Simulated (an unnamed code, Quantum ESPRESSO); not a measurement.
# The work function of Cd(0001), 6 layers, level by level, part 2 of 6

Wanted: work functions and the surface dipole of Cd(0001), 6 layers at several levels, with their cost.

Quantum ESPRESSO 7.5; plane-wave DFT, PBE, GBRV ultrasoft pseudopotentials; geometry and cross-check by the unnamed code with PAW datasets.

So far. Step 2 (Geometry from the unnamed code): The relaxation lowers the energy by 5 meV an atom. Held were the atoms numbered 3 and 4; the forces quoted are those on the free ones.

## (3) SCF with pw.x

One self-consistent run gives the Fermi level and the density from which pp.x builds the potential.

Level of this step: plane-wave DFT, PBE, GBRV ultrasoft pseudopotentials (Quantum ESPRESSO 7.5).

File scf.in:

```
&control
  prefix = 'scf'
  outdir = './out'
  pseudo_dir = './pseudo'
  calculation = 'scf'
  tprnfor = .true.
/
&system
  ibrav = 0
  nat = 6
  ntyp = 1
  ecutwfc = 40
  ecutrho = 200
  occupations = 'smearing'
  smearing = 'mv'
  degauss = 0.02
/
&electrons
  conv_thr = 1e-07
  mixing_beta = 0.4
  electron_maxstep = 120
  mixing_mode = 'local-TF'
/
ATOMIC_SPECIES
  Cd  112.4140  cd_pbe_v1.uspp.F.UPF
CELL_PARAMETERS angstrom
  2.98000000001292 0.00000000000000 0.00000000000000
  1.49000000000646 2.58075570328881 0.00000000000000
  0.00000000000000 0.00000000000000 30.05070000000000
ATOMIC_POSITIONS crystal
  Cd  0.666666666667 0.666666666667 0.257341309418
  Cd  -0.000000000000 0.000000000000 0.354467647103
  Cd  0.666666666667 0.666666666667 0.453243352100
  Cd  0.000000000000 0.000000000000 0.546756647900
  Cd  0.666666666667 0.666666666667 0.645532352976
  Cd  -0.000000000000 0.000000000000 0.742658679315
K_POINTS automatic
  12 12 1 0 0 0
```

The run is started by

```sh
$ OMP_NUM_THREADS=1 mpirun -n 4 pw.x -nk 4 -in scf.in > scf.out
```

Output:

```text
Program PWSCF v.7.5 starts
[citation notice left out]

     Parallel version (MPI & OpenMP), running on       4 processor cores
     Number of MPI processes:                 4
     Threads/MPI process:                     1

     MPI processes distributed on     1 nodes
[...]
Current dimensions of program PWSCF are:
     Max number of different atomic species (ntypx) = 10
     Max number of k-points (npk) =  40000
     Max angular momentum in pseudopotentials (lmaxx) =  4
     Message from routine setup:
     using ibrav=0 with symmetry is DISCOURAGED, use correct ibrav instead

     K-points division:     npool     =       4
     Subspace diagonalization in iterative solution of the eigenvalue problem:
     a serial algorithm will be used

     G-vector sticks info
     --------------------
     sticks:   dense  smooth     PW     G-vecs:    dense   smooth      PW
     Sum         433     349    121                74607    53437    9753

     Using Slab Decomposition

     bravais-lattice index     =            0
     lattice parameter (alat)  =       5.6314  a.u.
     unit-cell volume          =    1559.6040 (a.u.)^3
     number of atoms/cell      =            6
     number of atomic types    =            1
     number of electrons       =        72.00
     number of Kohn-Sham states=           43
     kinetic-energy cutoff     =      40.0000  Ry
     charge density cutoff     =     200.0000  Ry
     scf convergence threshold =      1.0E-07
     mixing beta               =       0.4000
     number of iterations used =            8  local-TF  mixing
     Exchange-correlation= SLA  PW   PBE  PBE
                           (   1   4   3   4   0   0   0)

     celldm(1)=   5.631384  celldm(2)=   0.000000  celldm(3)=   0.000000
     celldm(4)=   0.000000  celldm(5)=   0.000000  celldm(6)=   0.000000

     crystal axes: (cart. coord. in units of alat)
               a(1) = (   1.000000   0.000000   0.000000 )
               a(2) = (   0.500000   0.866025   0.000000 )
               a(3) = (   0.000000   0.000000  10.084128 )

     reciprocal axes: (cart. coord. in units 2 pi/alat)
               b(1) = (  1.000000 -0.577350  0.000000 )
               b(2) = (  0.000000  1.154701  0.000000 )
               b(3) = (  0.000000  0.000000  0.099166 )

     PseudoPot. # 1 for Cd read from file:
     ./pseudo/cd_pbe_v1.uspp.F.UPF
     Pseudo is Ultrasoft + core correction, Zval = 12.0
     Generated by new atomic code, or converted to UPF format
     Using radial grid of  889 points,  6 beta functions with:
                l(1) =   0
                l(2) =   0
                l(3) =   1
                l(4) =   1
                l(5) =   2
                l(6) =   2
     Q(r) pseudized with  6 coefficients,  rinner =    1.000   1.000   1.000
                                                       1.000   1.000

     atomic species   valence    mass     pseudopotential
     Cd               12.00   112.41400     Cd( 1.00)

     12 Sym. Ops., with inversion, found ( 6 have fractional translation)

   Cartesian axes

     site n.     atom                  positions (alat units)
         1        Cd     tau(   1) = (   1.0000000   0.5773503   2.5950626  )
         2        Cd     tau(   2) = (   0.0000000   0.0000000   3.5744970  )
         3        Cd     tau(   3) = (   1.0000000   0.5773503   4.5705638  )
         4        Cd     tau(   4) = (   0.0000000   0.0000000   5.5135638  )
         5        Cd     tau(   5) = (   1.0000000   0.5773503   6.5096306  )
         6        Cd     tau(   6) = (   0.0000000   0.0000000   7.4890648  )

     number of k points=    19  Marzari-Vanderbilt smearing, width (Ry)=  0.0200
                       cart. coord. in units 2pi/alat
        k(    1) = (   0.0000000   0.0000000   0.0000000), wk =   0.0138889
        k(    2) = (   0.0000000   0.0962250   0.0000000), wk =   0.0833333
        k(    3) = (   0.0000000   0.1924501   0.0000000), wk =   0.0833333
        k(    4) = (   0.0000000   0.2886751   0.0000000), wk =   0.0833333
        k(    5) = (   0.0000000   0.3849002   0.0000000), wk =   0.0833333
        k(    6) = (   0.0000000   0.4811252   0.0000000), wk =   0.0833333
        k(    7) = (   0.0000000  -0.5773503   0.0000000), wk =   0.0416667
        k(    8) = (   0.0833333   0.1443376   0.0000000), wk =   0.0833333
        k(    9) = (   0.0833333   0.2405626   0.0000000), wk =   0.1666667
        k(   10) = (   0.0833333   0.3367877   0.0000000), wk =   0.1666667
[...]
k(   19) = (   0.3333333  -0.5773503   0.0000000), wk =   0.0277778

     Dense  grid:    74607 G-vectors     FFT dimensions: (  27,  27, 256)

     Smooth grid:    53437 G-vectors     FFT dimensions: (  24,  24, 240)

     Check: negative core charge=   -0.000001

     Initial potential from superposition of free atoms

     starting charge      68.9998, renormalised to      72.0000

     negative rho (up, down):  1.373E-01 0.000E+00
     Starting wfcs are   54 randomized atomic wfcs

     Self-consistent Calculation

     iteration #  1     ecut=    40.00 Ry     beta= 0.40
     Davidson diagonalization with overlap
     ethr =  1.00E-02,  avg # of iterations =  4.2

     negative rho (up, down):  1.328E-01 0.000E+00

     total energy              =    -688.40447512 Ry
     estimated scf accuracy    <       0.98886900 Ry

     iteration #  2     ecut=    40.00 Ry     beta= 0.40
[...]
negative rho (up, down):  1.390E-01 0.000E+00

[...]
total energy              =    -688.25349486 Ry
     estimated scf accuracy    <       0.39049211 Ry

     iteration #  3     ecut=    40.00 Ry     beta= 0.40
[...]
negative rho (up, down):  1.518E-01 0.000E+00

[...]
total energy              =    -688.33343477 Ry
     estimated scf accuracy    <       0.02053614 Ry

     iteration #  4     ecut=    40.00 Ry     beta= 0.40
[...]
negative rho (up, down):  1.724E-01 0.000E+00

[...]
total energy              =    -688.33370171 Ry
     estimated scf accuracy    <       0.00970838 Ry

     iteration #  5     ecut=    40.00 Ry     beta= 0.40
[...]
negative rho (up, down):  1.582E-01 0.000E+00

[...]
total energy              =    -688.33239310 Ry
     estimated scf accuracy    <       0.00760154 Ry

     iteration #  6     ecut=    40.00 Ry     beta= 0.40
[...]
negative rho (up, down):  1.472E-01 0.000E+00

[...]
total energy              =    -688.33248186 Ry
     estimated scf accuracy    <       0.00320784 Ry

     iteration #  7     ecut=    40.00 Ry     beta= 0.40
[...]
negative rho (up, down):  1.379E-01 0.000E+00

[...]
total energy              =    -688.33226804 Ry
     estimated scf accuracy    <       0.00141982 Ry

     iteration #  8     ecut=    40.00 Ry     beta= 0.40
[...]
negative rho (up, down):  1.387E-01 0.000E+00

[...]
total energy              =    -688.33252204 Ry
     estimated scf accuracy    <       0.00040063 Ry

     iteration #  9     ecut=    40.00 Ry     beta= 0.40
[...]
negative rho (up, down):  1.348E-01 0.000E+00

[...]
total energy              =    -688.33249231 Ry
     estimated scf accuracy    <       0.00013256 Ry

     iteration # 10     ecut=    40.00 Ry     beta= 0.40
[...]
negative rho (up, down):  1.340E-01 0.000E+00

[...]
total energy              =    -688.33250276 Ry
     estimated scf accuracy    <       0.00003021 Ry

     iteration # 11     ecut=    40.00 Ry     beta= 0.40
[...]
negative rho (up, down):  1.342E-01 0.000E+00

[...]
total energy              =    -688.33249790 Ry
     estimated scf accuracy    <       0.00001860 Ry

     iteration # 12     ecut=    40.00 Ry     beta= 0.40
[...]
negative rho (up, down):  1.341E-01 0.000E+00

[...]
total energy              =    -688.33249843 Ry
     estimated scf accuracy    <       0.00000268 Ry

     iteration # 13     ecut=    40.00 Ry     beta= 0.40
[...]
negative rho (up, down):  1.340E-01 0.000E+00

[...]
End of self-consistent calculation

          k = 0.0000 0.0000 0.0000 (  6703 PWs)   bands (ev):

    -4.9778  -4.8664  -4.8049  -4.7840  -4.6697  -4.6689  -4.3946  -4.3946
    -4.3706  -4.3706  -4.2726  -4.2726  -4.2718  -4.2718  -4.1545  -4.1545
    -4.1545  -4.1545  -3.8166  -3.8166  -3.7082  -3.7082  -3.6757  -3.6471
    -3.6471  -3.6308  -3.6308  -3.5194  -3.5194  -3.5190  -3.5190  -3.1509
    -2.6223  -1.6175  -0.5949   0.6880   2.4721   4.0739   5.7370   7.4856
     8.0469   8.9393   9.0582

          k = 0.0000 0.0962 0.0000 (  6679 PWs)   bands (ev):

    -4.9070  -4.7952  -4.7342  -4.7152  -4.6003  -4.5999  -4.4208  -4.3958
    -4.3320  -4.3094  -4.2988  -4.2973  -4.2106  -4.2099  -4.1802  -4.1801
    -4.0928  -4.0928  -3.8860  -3.8344  -3.8112  -3.7250  -3.7197  -3.7129
    -3.6590  -3.6376  -3.6148  -3.6043  -3.5261  -3.5255  -3.4866  -2.9728
    -2.4385  -1.4425  -0.4305   0.8208   2.7111   4.2687   5.9166   7.6457
     8.2059   9.1040   9.2180

          k = 0.0000 0.1925 0.0000 (  6692 PWs)   bands (ev):

    -4.7903  -4.6842  -4.6209  -4.6060  -4.4893  -4.4875  -4.4662  -4.4052
    -4.3271  -4.3140  -4.1953  -4.1922  -4.1578  -4.1398  -4.0487  -4.0390
    -4.0373  -3.9706  -3.9230  -3.9217  -3.9027  -3.8865  -3.8759  -3.7714
    -3.7676  -3.7508  -3.6896  -3.6554  -3.5450  -3.5436  -2.9956  -2.4656
    -1.9220  -0.9376   0.0495   1.2264   3.3903   4.8408   6.4442   8.1193
     8.6814   9.5916   9.6919

          k = 0.0000 0.2887 0.0000 (  6688 PWs)   bands (ev):

    -4.8489  -4.7500  -4.6811  -4.6692  -4.5452  -4.5450  -4.4248  -4.4176
    -4.2678  -4.2493  -4.1720  -4.1625  -4.0818  -4.0370  -3.9680  -3.9387
    -3.9245  -3.9182  -3.8993  -3.8877  -3.8796  -3.8024  -3.7933  -3.7912
    -3.7363  -3.6868  -3.6588  -3.6543  -3.5700  -3.5672  -2.0808  -1.5777
    -1.0515  -0.0968   0.8527   1.9407   4.4273   5.7533   7.2861   8.8827
     9.4667  10.3739  10.4507

          k = 0.0000 0.3849 0.0000 (  6650 PWs)   bands (ev):

    -4.9796  -4.8853  -4.8139  -4.8054  -4.6798  -4.6771  -4.5879  -4.5171
    -4.4087  -4.3397  -4.2131  -4.1638  -4.0552  -4.0100  -3.9080  -3.8655
    -3.8210  -3.7976  -3.7961  -3.7277  -3.7276  -3.7273  -3.6287  -3.6256
    -3.5998  -3.5972  -3.5151  -3.5143  -3.4051  -3.4050  -0.7506  -0.2802
     0.2138   1.1167   2.0182   3.0176   5.7353   6.9368   8.2039   8.3118
     8.6533   9.1535   9.6304

          k = 0.0000 0.4811 0.0000 (  6668 PWs)   bands (ev):

    -5.0833  -4.9911  -4.9192  -4.9107  -4.7866  -4.7809  -4.7166  -4.6245
    -4.5291  -4.4445  -4.2972  -4.2546  -4.0491  -3.9611  -3.8958  -3.8245
    -3.7867  -3.7436  -3.6781  -3.6660  -3.6264  -3.6163  -3.5770  -3.5708
    -3.4309  -3.4194  -3.3191  -3.3189  -3.2059  -3.2059   0.9524   1.3929
     1.8505   2.6788   3.5083   4.3449   5.7326   6.0867   6.5026   7.1500
     7.2188   8.1088   8.3404

[...]
the Fermi energy is     4.9521 ev

!    total energy              =    -688.33249973 Ry
     estimated scf accuracy    <       0.00000009 Ry
     smearing contrib. (-TS)   =      -0.00090036 Ry
     internal energy E=F+TS    =    -688.33159937 Ry

     The total energy is F=E-TS. E is the sum of the following terms:
     one-electron contribution =   -4164.42458383 Ry
     hartree contribution      =    2137.92172755 Ry
     xc contribution           =    -236.15386614 Ry
     ewald contribution        =    1574.32512305 Ry

     convergence has been achieved in  13 iterations

     negative rho (up, down):  1.340E-01 0.000E+00

     Forces acting on atoms (cartesian axes, Ry/au):

     atom    1 type  1   force =     0.00000000   -0.00000000   -0.00005900
     atom    2 type  1   force =     0.00000000    0.00000000   -0.00019215
     atom    3 type  1   force =     0.00000000    0.00000000   -0.00515783
     atom    4 type  1   force =     0.00000000    0.00000000    0.00515783
     atom    5 type  1   force =    -0.00000000   -0.00000000    0.00019215
     atom    6 type  1   force =     0.00000000    0.00000000    0.00005900

     Total force =     0.007300     Total SCF correction =     0.001362
     SCF correction compared to forces is large: reduce conv_thr to get better values

[...]
=------------------------------------------------------------------------------=
   JOB DONE.
=------------------------------------------------------------------------------=
```

This step gave:

- free energy: -9365.2408 eV
- Fermi energy: 4.952 eV

The run needed 13 iterations to bring the estimated error under 1e-07 Ry; the largest force on any atom, held or free, is 0.13 eV/Å.

## (4) Electrostatic potential

plot_num = 11 writes the bare and Hartree potential. It leaves out exchange and correlation, which fade slowly, so it flattens close to the surface.

File pot.in:

```
&inputpp
  prefix = 'scf'
  outdir = './out'
  filplot = 'pot.dat'
  plot_num = 11
/
```

The run is started by

```sh
$ OMP_NUM_THREADS=1 mpirun -n 4 pp.x -in pot.in > pot.out
```

Output:

```text
[banner, memory and clock lines left out]
Program POST-PROC v.7.5 starts

          URL

     ./out/scf.save/

     IMPORTANT: XC functional enforced from input :
     Exchange-correlation= PBE
                           (   1   4   3   4   0   0   0)
     Any further DFT definition will be discarded
     Please, verify this is what you really want

     Check: negative core charge=   -0.000001

     negative rho (up, down):  1.340E-01 0.000E+00

     Calling punch_plot, plot_num =  11
     Writing data to file  pot.dat
     Message from routine chdens:
     namelist plot not found or invalid, exiting
```

This step gave:

* work function of the upper face: 3.786 eV
* slope of the potential above: 7.16e-4 eV/Å
* upper vacuum line continued to the top atoms, over the Fermi level: 3.782 eV
* work function of the lower face: 3.786 eV
* slope of the potential below: -4.52e-4 eV/Å
* lower vacuum line continued to the bottom atoms, over the Fermi level: 3.783 eV

The potential energy, planar mean oscillates, so the rows of the table below give means over windows of 2.93 Å about each position, cut where the curve ends. Its maxima inside the range that stand out by 2 % of the span (Å: eV): 9.2: 1.48, 12.1: 1.58, 15.0: 1.05, 18.0: 1.58, 20.9: 1.48. Its minima: 7.7: -14.0, 10.7: -14.1, 13.6: -14.3, 16.4: -14.3, 19.4: -14.1, 22.3: -14.0.

Electrostatic potential energy of an electron; zero at the Fermi level. The potential energy, planar mean by z; means over each step:

| z (Å) | potential energy, planar mean (eV) |
| --- | --- |
| 1.47 | 3.79 |
| 4.40 | 3.72 |
| 7.33 | -5.11 |
| 10.26 | -5.57 |
| 13.19 | -5.61 |
| 16.12 | -5.77 |
| 19.05 | -5.54 |
| 21.98 | -5.47 |
| 24.91 | 3.37 |
| 27.84 | 3.79 |

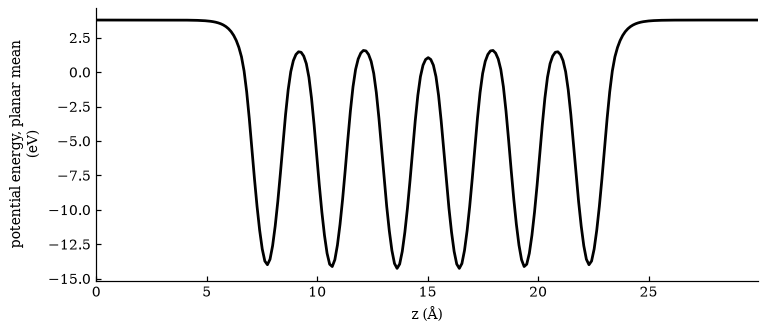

Potential energy, planar mean against z.

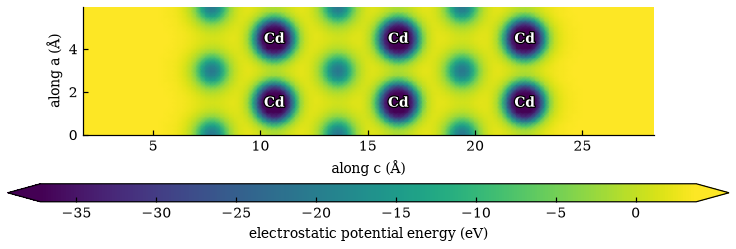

Electrostatic potential energy in the ca plane at fractional y = 0.000, with atoms of Cd within 0.2 Å of it. With pseudopotentials it is smooth inside the atoms' cores, unlike the true potential. The map starts off the cell's origin, so that atoms lie inside it. The far vacuum is left out of the map.

The vacuum is flat to 0.7 meV/Å, so its level is well defined. Inside the slab the curve depends on the local part of the pseudopotentials; only the vacuum level has a meaning of its own.

## (5) Planar and running averages

average.x takes the planar mean and smooths it over a window of one repeat.

File avg.in:

```
1
pot.dat
1.0
428
3
5.3103949719
```

The run is started by

```sh
$ OMP_NUM_THREADS=1 average.x < avg.in > avg.out
```

Output:

```text
[banner, memory and clock lines left out]
Program AVERAGE v.7.5 starts

          URL

     Reading header from file  pot.dat
     Reading data from file  pot.dat
     Output written to file avg.dat

[...]
```

This step gave:

* average.x's running mean inside the slab, on the run's own zero: -0.8050 eV
* mean potential by an exact Fourier window inside the slab, on the run's own zero: -0.8001 eV

The potential energy (planar mean) oscillates, so the rows of the table below give means over windows of 2.91 Å about each position, cut where the curve ends. Its maxima inside the range that stand out by 2 % of the span (Å: eV): 9.2: 1.49, 12.1: 1.59, 15.0: 1.05, 17.9: 1.59, 20.9: 1.45. Its minima: 7.7: -14.0, 10.7: -14.1, 13.6: -14.3, 16.4: -14.3, 19.4: -14.1, 22.3: -14.0.

Electrostatic potential energy of an electron; zero at the Fermi level; window 2.8101 Å. Potential energy against z; means over each step:

| z (Å) | planar mean (eV) | running mean (eV) |
| --- | --- | --- |
| 1.46 | 3.79 | 3.79 |
| 4.37 | 3.72 | 3.51 |
| 7.28 | -5.09 | -3.90 |
| 10.19 | -5.60 | -5.56 |
| 13.10 | -5.62 | -5.62 |
| 16.01 | -5.86 | -5.92 |
| 18.91 | -5.56 | -5.50 |
| 21.83 | -5.52 | -5.33 |
| 24.73 | 3.17 | 1.97 |
| 27.65 | 3.79 | 3.78 |

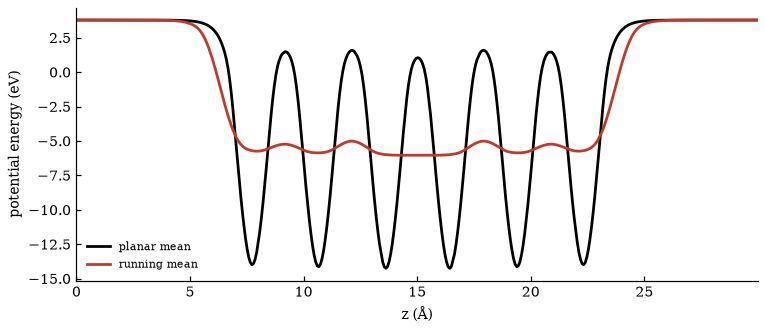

Potential energy, plotted against z.

Where the running mean is not flat inside, average.x's window, rounded to the grid, doesn't match the spacings there.

## (6) Valence density

plot_num = 0 writes the valence density.

File rho.in:

```
&inputpp
  prefix = 'scf'
  outdir = './out'
  filplot = 'rho.dat'
  plot_num = 0
/
```

The run is started by

```sh
$ OMP_NUM_THREADS=1 mpirun -n 4 pp.x -in rho.in > rho.out
```

Output:

```text
[banner, memory and clock lines left out]
Program POST-PROC v.7.5 starts

          URL

     ./out/scf.save/

     IMPORTANT: XC functional enforced from input :
     Exchange-correlation= PBE
                           (   1   4   3   4   0   0   0)
     Any further DFT definition will be discarded
     Please, verify this is what you really want

     Check: negative core charge=   -0.000001

     negative rho (up, down):  1.340E-01 0.000E+00

     Calling punch_plot, plot_num =   0
     Writing data to file  rho.dat
     Message from routine chdens:
     namelist plot not found or invalid, exiting
```

This step gave:

| Item | Value |
| --- | --- |
| electrons by integration | 72.00 e |

The valence density, planar mean oscillates, so the rows of the table below give means over windows of 2.93 Å about each position, cut where the curve ends. Its maxima inside the range that stand out by 2 % of the span (Å: e/Å³): 7.9: 1.24, 10.8: 1.24, 13.5: 1.23, 16.6: 1.23, 19.3: 1.24, 22.2: 1.24. Its minima: 9.2: 0.0925, 12.1: 0.0883, 15.0: 0.106, 18.0: 0.0883, 20.9: 0.0925.

Mean over planes. The valence density, planar mean by z; means over each step:

| z (Å) | valence density, planar mean (e/Å³) |
| --- | --- |
| 1.47 | 2.3e-6 |
| 4.40 | 0.00214 |
| 7.33 | 0.515 |
| 10.26 | 0.533 |
| 13.19 | 0.531 |
| 16.12 | 0.537 |
| 19.05 | 0.531 |
| 21.98 | 0.531 |
| 24.91 | 0.0139 |
| 27.84 | 1.3e-5 |

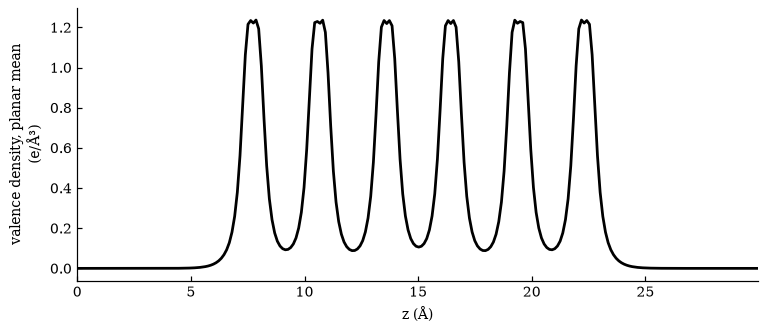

Valence density, planar mean against z.

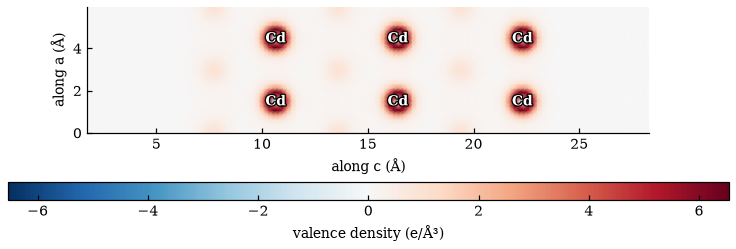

Valence density in the ca plane at fractional y = 0.000, with atoms of Cd within 0.2 Å of it. It is the smooth field of the valence electrons, not physical close to the nuclei. The map starts off the cell's origin, so that atoms lie inside it. The far vacuum is left out of the map.

The density integrates to 72.000 electrons, as the 72 of the input ask.

(Part 2 of 6 ends here.)

[Logs are printed without paths, hosts, clocks, repeated set-up lines and the standing remarks that a program may print on its own settings, such as how far it seeks lower states.]

[Hosts, paths, dates, database ids (printed as entryN), source tags and the programs' standing remarks are cut or masked in the printed files.]

[Maps of the electrostatic potential energy from the unnamed code leave out the sawtooth potential of an applied field or a dipole correction, so their vacuum need not be flat; planar profiles and work functions include it.]
